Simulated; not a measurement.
**LuAlN₂: single-point calculation (part 1 of 2)**

LuAlN₂ (R-3m, 4 atoms in the cell), computed with DFT, HSE06, plane waves, PAW, no spin polarisation (unnamed code).

The structure was built on a prototype by a generator; it need not be a known phase. The geometry comes from this level: r2SCAN.

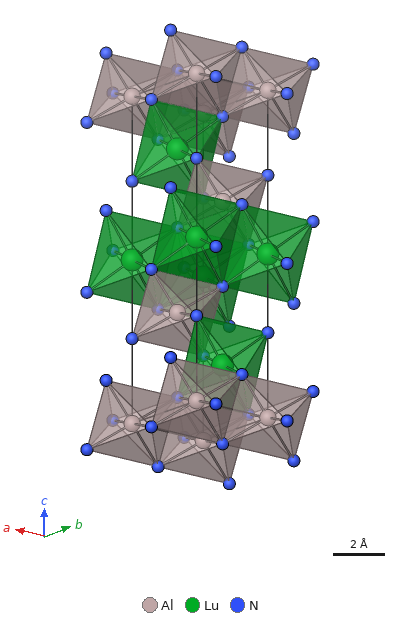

Figure 1. The structure as given in the input (polyhedral view of the cell 3 times as large as that of the calculation, set on its symmetry axes, seen at an oblique angle; polyhedra are completed across the faces of the cell).

The input:
```yaml
crystal:
  lattice:
    - [1.570021085, 0.9064520961, 5.0619872435]
    - [-1.570021085, 0.9064520961, 5.0619872435]
    - [0.0, -1.8129041922, 5.0619872435]
  atoms:
    - { symbol: Al, position: [1.0, 0.0, 0.0] }
    - { symbol: Lu, position: [0.5, 0.5, 0.5] }
    - { symbol: "N", position: [0.2595166145, 0.2595166145, 0.2595166145] }
    - { symbol: "N", position: [0.7404833855, 0.7404833855, 0.7404833855] }
kpoints:
  mp_grid: { grid: [6, 6, 6] }
  band_path:
    path:
      - [0.0, 0.0, 0.0]
      - [0.5, 0.5, 0.5]
      - [0.8119558605, 0.1880441395, 0.5]
      - [0.5, -0.1880441395, 0.1880441395]
      - [0.5, 0.0, 0.0]
      - [0.3440220698, -0.3440220698, 0.0]
      - [0.6559779302, 0.0, 0.3440220698]
      - [0.5, 0.0, 0.5]
      - [0.0, 0.5, 0.5]
    npoints: 1
hamiltonian:
  xc: hse06
scf:
  occupations: { method: fixed }
  n_extra_bands: 5
output:
  forces: true
  stress: true
  eigenvalues: true
```

Machine: 4 threads of Arm Neoverse V1, 24 GiB of memory available, shared host.

Command:
```bash
dft run input.yaml --threads 4 --pin off --max-ram 5529MiB --backend cpu --events-out ev --progress --plain --runs-dir out
```

Log:
```
Warning: output.stress: scf.convergence.dr2_threshold = 1e-7 eV (the SCF's general default) is looser than the 4e-10 eV advised for a printed stress (1e-10 eV for each atom of the cell: 4). What an SCF threshold leaves in a stress goes as its square root, and in the free energy as the threshold itself, and one threshold admits the most on a small cell: of the crystals measured, under no hybrid functional and no lock of the moments, on runs that ended without the residual-converged pass, on stresses that held no estimate of that error, the worst erred by over 100 MPa in a component at 1e-7 eV an atom and by under 5 at 1e-10. Set scf.convergence.dr2_threshold to 4e-10 eV or tighter. The threshold is an SCF's pass mark: one that does not reach it within its budget of iterations ends unconverged, or closes short of it on a stop that the run arms, and scf.convergence.dr2_threshold's page says what that costs each kind of run
Warning: output.stress: scf.exx.energy_threshold = 1e-6 eV is looser than the 4e-8 eV advised for a stress under a hybrid functional (1e-8 eV for each atom of the cell: 4). Every SCF of the exchange loop can meet its threshold on dr2 while the loop round them stops early: no threshold on dr2 bounds what that leaves in the stress. Set scf.exx.energy_threshold to 4e-8 eV or tighter. The threshold is the loop's pass mark: a loop that does not reach it within its budget of cycles ends unconverged, and scf.exx.energy_threshold's page has the law
basis.fft_grid_basis auto: the FFT boxes are laid along the combinations [[1, 0, -1], [0, 1, -1], [0, 0, 1]] of the cell's own vectors, 3.140, 3.140 and 5.377 Å long. The dense box has 24×24×36 points. Along the cell's own vectors, as sized, it would have 36×36×36, 2.25 times as many. Of the 12 symmetry operations that the crystal satisfies within crystal.symmetry.tolerance (time reversal apart; of a slab, those that keep its plane) the dense box along the cell's own vectors carries 12, and the one as laid loses 8 of those. basis.fft_grid_basis: typed keeps the cell's own vectors: state it where this run's energies or levels are differenced outside the engine with another run's, or held beside a run that keeps those vectors.
scf.n_extra_bands = 5 over 19 filled bands (N_el = 38.0): the run solves 24 bands
Engine: dft, aarch64-unknown-linux-gnu
Pseudopotentials: kind: paw
Pseudopotential: Al, paw, valence charge 3, recommended cutoff 420 eV (normal), Al.paw
Pseudopotential: Lu, paw, valence charge 25, recommended cutoff 420 eV (normal), Lu.paw
Pseudopotential: N, paw, valence charge 5, recommended cutoff 420 eV (normal), N.paw
Functional definition: HSE06
  parameter a = 0.25
  parameter omega = 0.11/bohr
  exchange = pbe_x - a*pbe_x_sr(omega) + a*exact_x_sr(omega)
  correlation = pbe_c
davidson cushion auto → on  (no smearing: the cushion is to keep the highest requested band from converging to the state above it; pin scf.eigensolver.cushion to override)
Crystal: 4 atoms, lattice volume = 43.224 Å³
Basis set: ecut = 420 eV, 833 PW (Γ), FFT grids on a1−a3, a2−a3, a3, exchange–correlation on 48×48×72 points (8 copies of the dense FFT grid, shifted against one another)
Bands: 24, of which v1, the nominal top of the filled ones, is band 19 counted from 1 (18 counted from 0)
Symmetry: 12 space group operations
Space group: R-3m (ITA 166), of the structure as read, at distance tolerance 3.5e-5 Å
k-points: 32 of 216
Non-local potential: Al, projectors of the file, l = 0: 2, l = 1: 2, l = 2: 1
Non-local potential: Lu, projectors of the file, l = 0: 3, l = 1: 2, l = 2: 2, l = 3: 3
Non-local potential: N, projectors of the file, l = 0: 2, l = 1: 2, l = 2: 1
PAW form: soft (Blöchl's): semilocal exchange-correlation on the pseudo side does not see the compensation charge
PAW frozen core: Al, regenerated for the run's functional, and the local potential with it (the file was generated under x = pbe(κ = 0.804, μ = 0.2195149727645171), c = pbe(β = 0.06672455060314922))
PAW frozen core: Lu, regenerated for the run's functional, and the local potential with it (the file was generated under x = pbe(κ = 0.804, μ = 0.2195149727645171), c = pbe(β = 0.06672455060314922))
PAW frozen core: N, regenerated for the run's functional, and the local potential with it (the file was generated under x = pbe(κ = 0.804, μ = 0.2195149727645171), c = pbe(β = 0.06672455060314922))
PAW one-centre angular grid: Al, 110 points (default); XC on 64 Gauss nodes
PAW one-centre angular grid: Lu, 590 points (default); XC on 96 Gauss nodes
PAW one-centre angular grid: N, 110 points (default); XC on 64 Gauss nodes
Initial density: superposition of atomic densities (neutral atoms: chi_scale 0, normalization atom), corrected by the library's trained network
Initial wavefunctions: pseudopotential atomic-orbital guess
Functional: x = pbe(κ = 0.804, μ = 0.2195149727645171), c = pbe(β = 0.06672455060314922), warm-up for x = pbe(κ = 0.804, μ = 0.2195149727645171) + 0.25 (exact − pbe) at short range (hse, ω = 0.20786987370883472 Å⁻¹), c = pbe(β = 0.06672455060314922); HSE06 as pw.x's `hse` composes it (authors' and Libxc's form: `xc: wpbeh`)
SCF iter   1: F=—  HF=-16043.086465 eV  |F-HF|=—  |Δ(HF+E_count)|=         —  Δρ=3.42e-3  dr2=3.89e-3  ethr=1.77e-3  ⟨swp⟩=5.4  Hψ=3595  notcnv=0
preconditioner: auto → none  [insulator: Δε(μ)=0.615 eV  Ē_g=13.915 eV  n_scr=16 (ndim 8)  ℏωp=33.9 eV  f_vac=0.000]
SCF iter   2: F=—  HF=-16043.089419 eV  |F-HF|=—  |Δ(HF+E_count)|=   2.95e-3  Δρ=2.01e-3  dr2=1.55e-3  ethr=1.02e-5  ⟨swp⟩=5.0  Hψ=3136  notcnv=0
SCF iter   3: F=—  HF=-16043.088016 eV  |F-HF|=—  |Δ(HF+E_count)|=   1.40e-3  Δρ=8.94e-4  dr2=2.10e-4  ethr=4.07e-6  ⟨swp⟩=4.0  Hψ=2595  notcnv=0
SCF iter   4: F=—  HF=-16043.088012 eV  |F-HF|=—  |Δ(HF+E_count)|=   3.78e-6  Δρ=4.81e-4  dr2=1.16e-4  ethr=5.54e-7  ⟨swp⟩=3.6  Hψ=2101  notcnv=0
iter 5 solved again at ethr=2.97e-8 eV; its pass at ethr=3.06e-7 eV (dr2=1.13e-5 eV) is discarded
SCF iter   5: F=-16043.087983 eV  HF=-16043.087992 eV  |F-HF|=9.26e-6  |Δ(HF+E_count)|=   1.96e-5  Δρ=1.69e-4  dr2=1.13e-5  ethr=2.97e-8  ⟨swp⟩=2.6  Hψ=3506  notcnv=0
SCF 1 stopped early in 5 iterations: F = -16043.087983 eV  dr2 = 1.13e-5
  greatest PAW one-centre occupation: 0.998 electrons in one spin orbital (limit 2), on the Lu atom at site 1 (counted from 0), in its partial waves of l = 0
Initial density: handed on by an earlier stage of this run
Initial wavefunctions: those handed on with the density
Functional: x = pbe(κ = 0.804, μ = 0.2195149727645171) + 0.25 (exact − pbe) at short range (hse, ω = 0.20786987370883472 Å⁻¹), c = pbe(β = 0.06672455060314922); HSE06 as pw.x's `hse` composes it (authors' and Libxc's form: `xc: wpbeh`)
Exchange kernel: α = 0.2500, screened, ω = 0.2079 Å⁻¹, Wigner–Seitz truncation, v(0) = 1044.1445 eV·Å³, q-mesh 6×6×6, nearest image of the exchange supercell L = 18.84 Å, pair-density grid 18×18×36, without the augmentation charges, whose exchange is taken in its separable form by FFT convolution over the k-point mesh (the finest that the files' search goes to), smooth part of the exact exchange by density-matrix convolution
Frozen-core exchange: fock
SCF iter   1: F=—  HF=-16043.379667 eV  |F-HF|=—  |Δ(HF+E_count)|=         —  Δρ=1.42e-2  dr2=5.41e-2  ethr=2.98e-7  ⟨swp⟩=8.2  Hψ=4940  notcnv=0
preconditioner: auto → none  [insulator: Δε(μ)=1.776 eV  Ē_g=16.918 eV  n_scr=16 (ndim 8)  ℏωp=33.9 eV  f_vac=0.000]
SCF iter   2: F=—  HF=-16043.316875 eV  |F-HF|=—  |Δ(HF+E_count)|=   6.28e-2  Δρ=8.75e-3  dr2=2.93e-2  ethr=2.98e-7  ⟨swp⟩=6.3  Hψ=3998  notcnv=0  defer=1
SCF iter   3: F=—  HF=-16043.287779 eV  |F-HF|=—  |Δ(HF+E_count)|=   2.91e-2  Δρ=2.98e-3  dr2=3.39e-3  ethr=2.98e-7  ⟨swp⟩=5.1  Hψ=3683  notcnv=0
SCF iter   4: F=—  HF=-16043.306129 eV  |F-HF|=—  |Δ(HF+E_count)|=   1.83e-2  Δρ=1.99e-3  dr2=2.13e-3  ethr=2.98e-7  ⟨swp⟩=5.0  Hψ=3414  notcnv=0
SCF iter   5: F=—  HF=-16043.305105 eV  |F-HF|=—  |Δ(HF+E_count)|=   1.02e-3  Δρ=2.31e-4  dr2=5.57e-5  ethr=2.98e-7  ⟨swp⟩=4.2  Hψ=2998  notcnv=0
SCF iter   6: F=—  HF=-16043.305377 eV  |F-HF|=—  |Δ(HF+E_count)|=   2.72e-4  Δρ=3.02e-4  dr2=6.17e-5  ethr=4.68e-8  ⟨swp⟩=4.5  Hψ=2743  notcnv=0
SCF iter   7: F=-16043.305359 eV  HF=-16043.305361 eV  |F-HF|=2.09e-6  |Δ(HF+E_count)|=   1.63e-5  Δρ=6.61e-5  dr2=3.57e-6  ethr=4.68e-8  ⟨swp⟩=4.0  Hψ=2217  notcnv=0
SCF 2 stopped early in 7 iterations: F = -16043.305359 eV  dr2 = 3.57e-6
  Residual-converged pass: ⟨swp⟩=4.1  Hψ=2701  notcnv=0  max |occ|·‖R‖ = 5.3e-6 eV (tolerance 6.7e-6 eV)  dr2=3.56e-6  dr2_onsite=2.16e-7  max |Δocc| = 0.0e0
hybrid outer 1: dexx = +1.931e-2 eV, tail = 6.06e-4 eV
Exchange kernel: α = 0.2500, screened, ω = 0.2079 Å⁻¹, Wigner–Seitz truncation, v(0) = 1044.1445 eV·Å³, q-mesh 6×6×6, nearest image of the exchange supercell L = 18.84 Å, pair-density grid 18×18×36, without the augmentation charges, whose exchange is taken in its separable form by FFT convolution over the k-point mesh (the finest that the files' search goes to), smooth part of the exact exchange by density-matrix convolution
Frozen-core exchange: fock
SCF iter   1: F=—  HF=-16043.304207 eV  |F-HF|=—  |Δ(HF+E_count)|=         —  Δρ=1.12e-4  dr2=1.49e-5  ethr=7.97e-6  ⟨swp⟩=2.3  Hψ=1706  notcnv=0
preconditioner: auto → none  [insulator: Δε(μ)=1.746 eV  Ē_g=16.564 eV  n_scr=16 (ndim 8)  ℏωp=33.9 eV  f_vac=0.000]
SCF iter   2: F=—  HF=-16043.304208 eV  |F-HF|=—  |Δ(HF+E_count)|=   1.09e-6  Δρ=2.58e-5  dr2=3.60e-7  ethr=2.84e-8  ⟨swp⟩=4.4  Hψ=2722  notcnv=0
SCF iter   3: F=—  HF=-16043.304211 eV  |F-HF|=—  |Δ(HF+E_count)|=   2.27e-6  Δρ=1.47e-5  dr2=7.42e-8  ethr=3.24e-10  ⟨swp⟩=5.2  Hψ=3046  notcnv=0  defer=6
SCF iter   4: F=—  HF=-16043.304211 eV  |F-HF|=—  |Δ(HF+E_count)|=   2.08e-8  Δρ=2.58e-6  dr2=3.11e-9  ethr=1.81e-10  ⟨swp⟩=3.2  Hψ=2144  notcnv=0
SCF iter   5: F=-16043.304211 eV  HF=-16043.304211 eV  |F-HF|=5.73e-10  |Δ(HF+E_count)|=   2.65e-8  Δρ=1.61e-6  dr2=7.03e-10  ethr=2.41e-12  ⟨swp⟩=6.1  Hψ=3165  notcnv=0  defer=10
SCF 3 converged in 5 iterations: F = -16043.304211 eV  dr2 = 7.03e-10
  Residual-converged pass: ⟨swp⟩=2.7  Hψ=1703  notcnv=0  max |occ|·‖R‖ = 6.3e-7 eV (tolerance 6.3e-7 eV)  dr2=7.03e-10  dr2_onsite=2.50e-10  max |Δocc| = 0.0e0
hybrid outer 2: dexx = +2.173e-6 eV, tail = 1.45e-7 eV, Δε = 9.61e-3 eV (about 4.18e-4 eV left of the loop's levels), ΔF = 1.05e-2 eV/Å (tail 2.59e-3)
Exchange kernel: α = 0.2500, screened, ω = 0.2079 Å⁻¹, Wigner–Seitz truncation, v(0) = 1044.1445 eV·Å³, q-mesh 6×6×6, nearest image of the exchange supercell L = 18.84 Å, pair-density grid 18×18×36, without the augmentation charges, whose exchange is taken in its separable form by FFT convolution over the k-point mesh (the finest that the files' search goes to), smooth part of the exact exchange by density-matrix convolution
Frozen-core exchange: fock
SCF iter   1: F=—  HF=-16043.304210 eV  |F-HF|=—  |Δ(HF+E_count)|=         —  Δρ=1.42e-6  dr2=1.37e-9  ethr=1.91e-9  ⟨swp⟩=4.6  Hψ=1817  notcnv=0
preconditioner: auto → none  [insulator: Δε(μ)=1.748 eV  Ē_g=16.564 eV  n_scr=16 (ndim 8)  ℏωp=33.9 eV  f_vac=0.000]
SCF iter   2: F=-16043.304210 eV  HF=-16043.304210 eV  |F-HF|=1.29e-10  |Δ(HF+E_count)|=  6.49e-10  Δρ=5.71e-7  dr2=1.31e-10  ethr=3.27e-12  ⟨swp⟩=4.8  Hψ=3009  notcnv=0
SCF 4 converged in 2 iterations: F = -16043.304210 eV  dr2 = 1.31e-10
  Residual-converged pass: ⟨swp⟩=2.1  Hψ=1540  notcnv=0  max |occ|·‖R‖ = 7.1e-7 eV (tolerance 7.4e-7 eV)  dr2=1.31e-10  dr2_onsite=1.49e-10  max |Δocc| = 0.0e0
```

Timing: the HSE06 single point behind this (4 atoms in its input) took 79 s of wall time on 4 threads of Arm Neoverse V1. The machine was shared, and the unnamed code was a development build.
